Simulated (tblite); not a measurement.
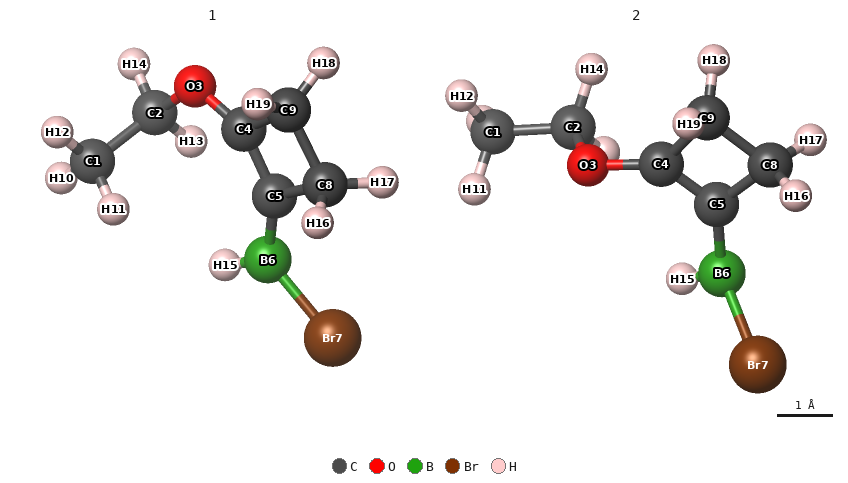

Two geometries of C$_{6}$H$_{10}$BBrO, drawn at one scale. One is the start of a relaxation, the other its converged end. A ball-and-stick model, seen at a tilt.

The calculation used tblite, GFN2-xTB geometry optimisation, gas phase. 

> Which one is relaxed?

Structure 1 is the relaxed one. The energy falls by 1.422 eV in 159 geometry steps. O3 moves most after the best rigid fit: 1.63 Å. Largest moves by element: O 1.63 Å, H 1.41 Å, Br 0.92 Å, C 0.79 Å, B 0.63 Å. Among the contacts that change: B6–Br7 1.999 → 1.889 Å, C5–B6 1.586 → 1.504 Å, C4–C5 1.296 → 1.369 Å, O3–C4 1.395 → 1.324 Å. Bond angles that change, for instance: O3–C4–C9 135.3° → 125.2°, C4–C5–B6 130.3° → 139.0°, C5–C8–H17 108.3° → 114.6°. Among other motions, torsion angles change about C2–O3 by about 100°, O3–C4 by about 90°, C5–B6 by about 50°.

Cost: the GFN2-xTB geometry optimisation behind this (19 atoms in its input) needed 2.4 s (wall time) on one thread of Arm Neoverse N1, with a peak memory of 0.18 GiB. The host was shared with other jobs.
